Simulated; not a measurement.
# NbAlGa in the AlB2 type: Migdal–Eliashberg transition temperature

What Tc do the phonons of NbAlGa in the AlB2 type give, and how does it depend on μ*? The cell shown first is a relaxed one, from steps not shown here.

Method: DFT PBE, scalar-relativistic, plane waves, PAW; PAW set soft_1.

The structure was built from a prototype and need not be the compound's stable phase.

### Step 1. The cell after earlier relaxation steps

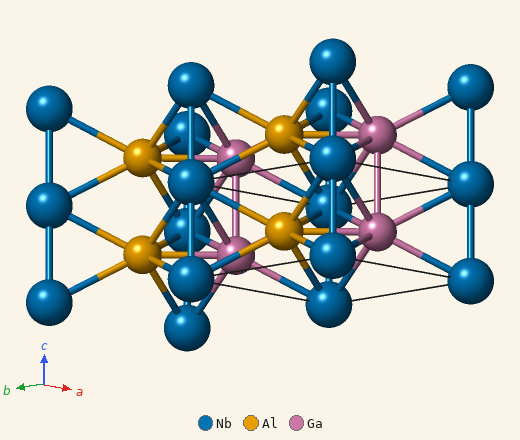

The starting structure, seen from a free direction (niobium blue, aluminium orange, gallium pink). 1×2×2 cells are drawn. Some periodic images of atoms are drawn too.

Coordinates:

```cif
data_structure
_symmetry_space_group_name_H-M 'P-6m2'
_symmetry_Int_Tables_number 187
_cell_length_a 4.4757
_cell_length_b 4.4757
_cell_length_c 2.8165
_cell_angle_alpha 90.000
_cell_angle_beta 90.000
_cell_angle_gamma 120.000
_cell_volume 48.86
loop_
_atom_site_label
_atom_site_type_symbol
_atom_site_symmetry_multiplicity
_atom_site_Wyckoff_symbol
_atom_site_fract_x
_atom_site_fract_y
_atom_site_fract_z
_atom_site_occupancy
Nb1 Nb 1 a 0.00000 0.00000 0.00000 1
Al1 Al 1 d 0.33333 0.66667 0.50000 1
Ga1 Ga 1 f 0.66667 0.33333 0.50000 1
```

### Step 2. Electron–phonon run: q 3×3×2, k 6×6×8, scattering 8×8×12

The run that gives the couplings also evaluates McMillan's and Allen and Dynes's formulas and, where asked, the Eliashberg equations, over a range of μ*.

input.yaml reads:

```yaml
crystal:
  lattice:
    - [4.4757137384, 3.3081e-06, 0.0]
    - [-2.2378597341, 3.8760801435, 0.0]
    - [0.0, 0.0, 2.8164914985]
  atoms:
    - { symbol: Nb, position: [0.0, 0.0, 0.0] }
    - { symbol: Al, position: [0.3333333333, 0.6666666667, 0.5] }
    - { symbol: Ga, position: [0.6666666667, 0.3333333333, 0.5] }
kpoints:
  mp_grid: { grid: [6, 6, 8] }
hamiltonian:
  xc: pbe
  pseudopotentials: { kind: paw, paw: { folder: soft_1 } }
scf:
  occupations: { method: methfessel_paxton, width: 0.2 }
output:
  eigenvalues: true
phonons:
  method: dfpt
  qmesh: [3, 3, 2]
  temperatures: { t_max: 1000, t_step: 50 }
  qpath:
    path:
      - [[0.0, 0.0, 0.0], [0.5, 0.0, 0.0], [0.33333333, 0.33333333, 0.0], [0.0, 0.0, 0.0], [0.0, 0.0, 0.5], [0.5, 0.0, 0.5], [0.33333333, 0.33333333, 0.5], [0.0, 0.0, 0.5]]
      - [[0.5, 0.0, 0.5], [0.5, 0.0, 0.0]]
      - [[0.33333333, 0.33333333, 0.5], [0.33333333, 0.33333333, 0.0]]
    npoints: 10
  electrical_resistivity:
    mesh: [8, 8, 12]
    temperatures: [20.0, 50.0, 77.0, 100.0, 150.0, 200.0, 300.0, 400.0, 600.0, 800.0]
  superconductivity: { mesh: [8, 8, 12] }
```

Started as:

```console
dft run input.yaml --threads 4 --pin off --max-ram 12288MiB --backend cpu --events-out ev --progress --plain --runs-dir out
```

Numbers of over 12 decimals in the logs are rounded to 6 here.

Output:

```text
Engine: dft, x86_64-unknown-linux-gnu
Pseudopotentials: kind: paw
Pseudopotential: Nb, paw, valence charge 13, recommended cutoff 420 eV (normal), soft_1/Nb.paw
Pseudopotential: Al, paw, valence charge 3, recommended cutoff 420 eV (normal), soft_1/Al.paw
Pseudopotential: Ga, paw, valence charge 13, recommended cutoff 420 eV (normal), soft_1/Ga.paw
Functional definition: PBE
  parameter kappa = 0.804
  parameter beta = 0.066725
  exchange = pbe_x(kappa = kappa, mu = beta*pi^2/3)
  correlation = pbe_c(beta = beta)
Crystal: 3 atoms, lattice volume = 48.861 Å³
Basis set: ecut = 420 eV, 939 PW (Γ), exchange–correlation on 60×60×40 points (8 copies of the dense FFT grid, shifted against one another)
Bands: 19, of which v1, the nominal top of the filled ones, is band 15 counted from 1 (14 counted from 0)
Symmetry: 12 space group operations
k-points: 35 of 288 (time reversal used)
Non-local potential: Nb, projectors of the file, l = 0: 3, l = 1: 2, l = 2: 2, l = 3: 1
Non-local potential: Al, projectors of the file, l = 0: 2, l = 1: 2, l = 2: 1
Non-local potential: Ga, projectors of the file, l = 0: 2, l = 1: 2, l = 2: 3, l = 3: 1
PAW form: soft (Blöchl's): semilocal exchange-correlation on the pseudo side does not see the compensation charge
PAW one-centre angular grid: Nb, 590 points (default); XC on 64 Gauss nodes
PAW one-centre angular grid: Al, 110 points (default); XC on 64 Gauss nodes
PAW one-centre angular grid: Ga, 590 points (default); XC on 64 Gauss nodes
Initial density: superposition of atomic densities (chi_scale 0.1, normalization cell, long waves kept (reshape's long-wave potential 0.00 eV rms))
Initial wavefunctions: pseudopotential atomic-orbital guess
Functional: x = pbe(κ = 0.804, μ = 0.219515), c = pbe(β = 0.066725)
SCF iter   1: F=—  HF=-8874.022380 eV  |F-HF|=—  |Δ(HF+E_count)|=         —  Δρ=5.75e-2  dr2=2.15e0  ethr=3.10e-3  ⟨swp⟩=5.0  Hψ=3024  notcnv=0
preconditioner: auto → none  [metal: Δε(μ)=0.080 eV  Ē_g=11.000 eV  σ=0.200 eV  W_gap=0.31  n_scr=8 (ndim 8)  ℏωp=24.3 eV  f_vac=0.000  D(μ)=1.69/eV (n_scr^D=8)  sad-step TF]
SCF iter   2: F=—  HF=-8873.599885 eV  |F-HF|=—  |Δ(HF+E_count)|=   4.22e-1  S|Δr|=    0.00e0  Δρ=3.79e-2  dr2=8.47e-1  ethr=3.10e-3  ⟨swp⟩=2.0  Hψ=1466  notcnv=0  defer=1
SCF iter   3: F=—  HF=-8873.470022 eV  |F-HF|=—  |Δ(HF+E_count)|=   1.30e-1  S|Δr|=    0.00e0  Δρ=1.69e-2  dr2=1.06e-1  ethr=2.92e-3  ⟨swp⟩=2.0  Hψ=1219  notcnv=0  defer=1
SCF iter   4: F=—  HF=-8873.380822 eV  |F-HF|=—  |Δ(HF+E_count)|=   8.92e-2  S|Δr|=    0.00e0  Δρ=2.40e-3  dr2=1.31e-3  ethr=3.65e-4  ⟨swp⟩=2.0  Hψ=1407  notcnv=0  defer=1
SCF iter   5: F=—  HF=-8873.381430 eV  |F-HF|=—  |Δ(HF+E_count)|=   6.07e-4  S|Δr|=    0.00e0  Δρ=4.99e-4  dr2=6.64e-5  ethr=4.53e-6  ⟨swp⟩=2.7  Hψ=1292  notcnv=0  defer=1
SCF iter   6: F=—  HF=-8873.381447 eV  |F-HF|=—  |Δ(HF+E_count)|=   1.71e-5  S|Δr|=    0.00e0  Δρ=9.06e-5  dr2=8.68e-6  ethr=2.29e-7  ⟨swp⟩=2.4  Hψ=1004  notcnv=0  defer=1
SCF iter   7: F=—  HF=-8873.381444 eV  |F-HF|=—  |Δ(HF+E_count)|=   2.38e-6  S|Δr|=    0.00e0  Δρ=1.41e-5  dr2=1.18e-7  ethr=2.99e-8  ⟨swp⟩=2.0  Hψ=842  notcnv=0  defer=1
SCF iter   8: F=—  HF=-8873.381443 eV  |F-HF|=—  |Δ(HF+E_count)|=   1.07e-6  S|Δr|=    0.00e0  Δρ=1.68e-6  dr2=9.19e-10  ethr=4.08e-10  ⟨swp⟩=2.0  Hψ=1046  notcnv=0  defer=1
SCF iter   9: F=—  HF=-8873.381443 eV  |F-HF|=—  |Δ(HF+E_count)|=  3.26e-10  S|Δr|=    0.00e0  Δρ=2.83e-7  dr2=4.49e-11  ethr=3.17e-12  ⟨swp⟩=2.0  Hψ=1151  notcnv=0  defer=1
SCF iter  10: F=-8873.381443 eV  HF=-8873.381443 eV  |F-HF|=1.82e-12  |Δ(HF+E_count)|=  9.09e-12  S|Δr|=    0.00e0  Δρ=6.72e-8  dr2=1.95e-12  ethr=1.00e-12  ⟨swp⟩=5.1  Hψ=2603  notcnv=0
SCF 1 converged in 10 iterations: F = -8873.381443 eV  dr2 = 1.95e-12
  greatest PAW one-centre occupation: 0.998 electrons in one spin orbital (limit 2), on the Nb atom at site 0 (counted from 0), in its partial waves of l = 0
phonons: the bands overlap, so this run is a metal and interpolates without the dipole-dipole term. If the crystal is really an insulator or semiconductor, its LO-TO splitting is missing
NSCF: frozen V_eff on 35 k-points
NSCF: frozen V_eff on 100 k-points
DFPT response loops at q = (0, 0, 0) (fractional): preconditioner auto → Kerker (q_TF=auto, 2.501 Å⁻¹) (partly filled bands, converged f_vac=0.000); β = 1.00, the filter's whole step (`scf.mixing.beta` (0.50) is not read by the response loops under this deck's `scf.mixing.preconditioner`; to damp them name `kerker` or `kerker_dos`, under which they read `scf.mixing.beta`, and type it under 1.00, their step now; both keys bind the ground state too); Broyden in place of MSR1
NSCF: frozen V_eff on 200 k-points
DFPT response loops at q = (0, 0, -0.5) (fractional): mixed as the last ones told, above
NSCF: frozen V_eff on 360 k-points
DFPT response loops at q = (0, 0.333333, 0) (fractional): mixed as the last ones told, above
NSCF: frozen V_eff on 360 k-points
DFPT response loops at q = (0, 0.333333, -0.5) (fractional): mixed as the last ones told, above
NSCF: frozen V_eff on 360 k-points
DFPT response loops at q = (0.333333, 0.333333, 0) (fractional): mixed as the last ones told, above
NSCF: frozen V_eff on 360 k-points
DFPT response loops at q = (0.333333, 0.333333, -0.5) (fractional): mixed as the last ones told, above
SCF iter   1: F=—  HF=-8874.022380 eV  |F-HF|=—  |Δ(HF+E_count)|=         —  Δρ=5.75e-2  dr2=2.15e0  ethr=3.10e-3  ⟨swp⟩=5.0  Hψ=3024  notcnv=0
SCF iter   2: F=—  HF=-8873.599885 eV  |F-HF|=—  |Δ(HF+E_count)|=   4.22e-1  S|Δr|=    0.00e0  Δρ=3.79e-2  dr2=8.47e-1  ethr=3.10e-3  ⟨swp⟩=2.0  Hψ=1466  notcnv=0  defer=1
SCF iter   3: F=—  HF=-8873.470022 eV  |F-HF|=—  |Δ(HF+E_count)|=   1.30e-1  S|Δr|=    0.00e0  Δρ=1.69e-2  dr2=1.06e-1  ethr=2.92e-3  ⟨swp⟩=2.0  Hψ=1219  notcnv=0  defer=1
SCF iter   4: F=—  HF=-8873.380822 eV  |F-HF|=—  |Δ(HF+E_count)|=   8.92e-2  S|Δr|=    0.00e0  Δρ=2.40e-3  dr2=1.31e-3  ethr=3.65e-4  ⟨swp⟩=2.0  Hψ=1407  notcnv=0  defer=1
SCF iter   5: F=—  HF=-8873.381430 eV  |F-HF|=—  |Δ(HF+E_count)|=   6.07e-4  S|Δr|=    0.00e0  Δρ=4.99e-4  dr2=6.64e-5  ethr=4.53e-6  ⟨swp⟩=2.7  Hψ=1292  notcnv=0  defer=1
SCF iter   6: F=—  HF=-8873.381447 eV  |F-HF|=—  |Δ(HF+E_count)|=   1.71e-5  S|Δr|=    0.00e0  Δρ=9.06e-5  dr2=8.68e-6  ethr=2.29e-7  ⟨swp⟩=2.4  Hψ=1004  notcnv=0  defer=1
SCF iter   7: F=—  HF=-8873.381444 eV  |F-HF|=—  |Δ(HF+E_count)|=   2.38e-6  S|Δr|=    0.00e0  Δρ=1.41e-5  dr2=1.18e-7  ethr=2.99e-8  ⟨swp⟩=2.0  Hψ=842  notcnv=0  defer=1
[...]
mesh force constants: q→R imaginary residual 1.36e-16; ASR residual 6.002e-5 → 0.000e0 eV/Å²; symmetrization residual 5.329e-15 eV/Å²
  interpolated dispersion: 93 rows × 9 modes
  density of states and harmonic sums: on the 18×18×22 q-mesh, interpolated from the force constants of a 3×3×2 supercell (no non-analytic term)
  largest difference from the sums on the solved wave vectors: F 2.65e-2 eV, S 4.08e-5 and C_V 1.43e-5 eV/K
  zero-point energy: 0.102542 eV/cell   skipped modes (ω ≤ 0): 3   left out of the sums: 4.68e-5 of the cell's modes: C_V's classical limit lies that fraction below 3 k_B per atom; for a crystal, a wire or a layer, F and S can be off by more, and a phonons.interpolated_qmesh denser along its periods is the remedy for the sampling
--- Electrical resistivity: potentials and phonons of a 3×3×2 supercell ---
  scattering by harmonic phonons alone, with no dipole-dipole term; scattering by other electrons, impurities, surfaces and spin disorder is left out, and so is spin–orbit coupling
  the resistivity is that of a variational response, whose dependence on the energy is improved iteratively
  at the Fermi level of each mesh (of a tensor a third of its trace):
           mesh   spin    states/(eV spin)  plasma energy (eV)         λ      λ_tr    ħω_log (meV)
         8×8×12                     0.7780              4.4763    0.8232    0.8745          11.450
          4×4×6                     0.9052              4.4803    0.8967    0.9688          11.082
  resistivity on the deck's mesh, µΩ·cm:
     T (K)       trace/3  mesh converged            xx            yy            zz    lowest order   relaxation time
     20.00     2.3492e-1              no     2.7226e-1     2.7226e-1     1.6023e-1       4.3292e-1         2.8862e-1
     50.00      3.3990e0              no      3.9419e0      3.9419e0      2.3133e0        4.7922e0          4.1162e0
     77.00      7.5893e0              no      8.7709e0      8.7709e0      5.2262e0        1.0044e1          8.9934e0
    100.00      1.1370e1              no      1.3113e1      1.3113e1      7.8832e0        1.4654e1          1.3320e1
    150.00      1.9565e1              no      2.2505e1      2.2505e1      1.3687e1        2.4587e1          2.2637e1
    200.00      2.7554e1              no      3.1644e1      3.1644e1      1.9372e1        3.4342e1          3.1714e1
    300.00      4.3133e1              no      4.9435e1      4.9435e1      3.0530e1        5.3750e1          4.9450e1
    400.00      5.8535e1              no      6.6992e1      6.6992e1      4.1621e1        7.3509e1          6.7009e1
    600.00      8.9268e1              no      1.0204e2      1.0204e2      6.3728e1        1.1441e2          1.0204e2
    800.00      1.1998e2              no      1.3712e2      1.3712e2      8.5699e1        1.5657e2          1.3692e2
  mean free path at 20 K (of a tensor a third of its trace): 900 nm by what each carries, 581 by the Fermi surface alone
  mean free path at 50 K (of a tensor a third of its trace): 53.5 nm by what each carries, 40.2 by the Fermi surface alone
  mean free path at 77 K (of a tensor a third of its trace): 22.3 nm by what each carries, 18.0 by the Fermi surface alone
  mean free path at 100 K (of a tensor a third of its trace): 14.5 nm by what each carries, 12.0 by the Fermi surface alone
  mean free path at 150 K (of a tensor a third of its trace): 8.18 nm by what each carries, 6.95 by the Fermi surface alone
  mean free path at 200 K (of a tensor a third of its trace): 5.76 nm by what each carries, 4.93 by the Fermi surface alone
  mean free path at 300 K (of a tensor a third of its trace): 3.68 nm by what each carries, 3.15 by the Fermi surface alone
  mean free path at 400 K (of a tensor a third of its trace): 2.72 nm by what each carries, 2.32 by the Fermi surface alone
  mean free path at 600 K (of a tensor a third of its trace): 1.81 nm by what each carries, 1.52 by the Fermi surface alone
  mean free path at 800 K (of a tensor a third of its trace): 1.36 nm by what each carries, 1.13 by the Fermi surface alone
  the resistivity times a path that all electrons share, by the Fermi surface of the deck's mesh alone (a third of the trace): 1.338e-15 Ω·m²
  not converged in the mesh (λ; λ_tr; the resistivity at 20 K by 89.86 %; the resistivity at 50 K by 53.16 %; the resistivity at 77 K by 46.11 %; the resistivity at 100 K by 43.71 %; the resistivity at 150 K by 41.73 %; the resistivity at 200 K by 41.15 %; the resistivity at 300 K by 41.02 %; the resistivity at 400 K by 41.14 %; the resistivity at 600 K by 40.85 %; the resistivity at 800 K by 39.43 %): between neighb [...]
  vibrations of 18 cells: unjudged by the run; compare a larger repeat
  the changes of the potential over all sites missed a rigid shift's by 0.00 % (the site terms' by 0.02 %)
  between the force constants' wavevectors the phonons are obtained by Fourier interpolation alone: along a vector of fewer than three repeats the shortest translation of the supercell is 5.633 Å, and under 7.500 Å the phonon self-energy is left out by default: enlarge phonons.supercell (under dfpt, phonons.qmesh)
--- Superconductivity: potentials and phonons of a 3×3×2 supercell ---
           mesh         λ    ħω_log (meV)  μ* declared at (meV)
         8×8×12    0.8232          11.450               15.570
          4×4×6    0.8967          11.082               15.333
  λ by the species' shares of the modes' patterns: Nb 0.4117, Al 0.1087, Ga 0.3028
  with the Fermi level up to 41.3 meV (the hardest mode) off, states and modes as they are: density of states 0.7148 to 0.8472 /eV of one spin and cell, λ 0.7881 to 0.8666
  transition temperature on the deck's mesh (K), isotropic and anisotropic, restricted to the Fermi surface (FSR) and over the full bandwidth (FBW), and the last with the density of states resolved in a narrower window:
        μ*   McMillan   Allen–Dynes      iso. FSR      iso. FBW    aniso. FSR    aniso. FBW  narrow window
      0.08      7.445         7.885         7.342         7.342         8.073         8.065          8.079
      0.10      6.595         6.946         6.351         6.352         7.098         7.091          7.102
      0.12      5.775         6.054         5.433         5.438         6.191         6.188          6.194
      0.13      5.378         5.627         5.003         5.010         5.763         5.762          5.765
      0.14      4.991         5.212         4.592         4.601         5.353         5.354          5.355
      0.16      4.249         4.422         3.829         3.842         4.585         4.592          4.586
      0.20      2.912         3.013         2.539         2.560         3.262         3.279          3.262
  isotope coefficients −∂ln Tc/∂ln M under μ* = 0.13, the force constants as they are, of the isotropic transitions restricted to the Fermi surface and over the full bandwidth: Nb 0.297 and 0.297, Al 0.026 and 0.026, Ga 0.106 and 0.106
  gaps at the Fermi level over the full bandwidth under μ* = 0.1, 1.773 K: 0.539 to 1.788 meV
  gaps at the Fermi level over the full bandwidth under μ* = 0.13, 1.440 K: 0.375 to 1.465 meV
  gaps at the Fermi level over the full bandwidth under μ* = 0.16, 1.148 K: 0.246 to 1.179 meV
  not converged in the mesh (λ, the transition temperature): between neighbouring meshes, the two finest first, λ moves by 8.93 % and the anisotropic transition temperature over the full bandwidth at μ* = 0.13 by 18.33 %; converged means that the two finest part by at most 2.00 % and 5.00 %
  vibrations of 18 cells: unjudged by the run; compare a larger repeat
  the changes of the potential over all sites missed a rigid shift's by 0.00 % (the site terms' by 0.02 %)
  between the force constants' wavevectors the phonons are obtained by Fourier interpolation alone: along a vector of fewer than three repeats the shortest translation of the supercell is 5.633 Å, and under 7.500 Å the phonon self-energy is left out by default: enlarge phonons.supercell (under dfpt, phonons.qmesh)
[key lines of the parts left out:]
SCF converged after 10 iterations
Free energy (F): -8873.381443 eV
Fermi energy:    13.328330 eV
```

Wall time 1.9 min (4 threads of AMD EPYC 9B14 (Zen 4), shared host); peak memory 0.83 GiB; 7.2 min of CPU time.

The column dr2 measures how far the density is from self-consistency, as an energy; F and HF (Harris–Foulkes) agree once it is small.

This step gave:

| Item | Value |
| --- | --- |
| volume per atom | 16.29 Å³/atom |
| metallic on mesh | yes |
| gap on the k-mesh | 0 eV |
| zero point energy | 0.1025 eV/cell |
| share of imaginary modes in the plain interpolation between solved wavevectors | 0 |
| highest frequency, solved or plainly interpolated | 334.6 cm⁻¹ |
| Debye temperature (second moment) | 376 K |
| resistivity at 300 K | 43.13 μΩ cm, mean of the axes |
| coupling constant λ | 0.8232 |
| density of states at the Fermi level | 0.778 states/eV a spin and cell |
| log mean phonon energy ħω_log | 11.45 meV |
| transport coupling constant λ_tr | 0.9663, 0.9663, 0.6909 (xx, yy, zz) |
| Drude plasma energy | 4.243, 4.243, 4.91 eV (xx, yy, zz) |
| resistivity times mean free path | 14.81, 14.81, 10.51 × 10⁻¹⁶ Ω m² (xx, yy, zz) |
| second-moment phonon energy ħω₂ | 15.57 meV |

Transition temperatures:

```tsv
μ*	McMillan Tc (K)	Allen–Dynes Tc (K)	isotropic Fermi-surface Tc (K)	isotropic full bandwidth Tc (K)	anisotropic Fermi-surface Tc (K)	anisotropic full bandwidth Tc (K)	anisotropic narrow window Tc (K)
0.08	7.45	7.88	7.34	7.34	8.07	8.06	8.08
0.1	6.59	6.95	6.35	6.35	7.1	7.09	7.1
0.12	5.77	6.05	5.43	5.44	6.19	6.19	6.19
0.13	5.38	5.63	5	5.01	5.76	5.76	5.77
0.14	4.99	5.21	4.59	4.6	5.35	5.35	5.35
0.16	4.25	4.42	3.83	3.84	4.59	4.59	4.59
0.2	2.91	3.01	2.54	2.56	3.26	3.28	3.26
```

(Part 1 of 2 ends here.)

[Logs are printed without paths, hosts, clocks, repeated set-up lines and the standing remarks that a program may print on its own settings, such as how far it seeks lower states.]

[Hosts, paths, dates, database ids (printed as entryN), source tags and the programs' standing remarks are cut or masked in the printed files.]
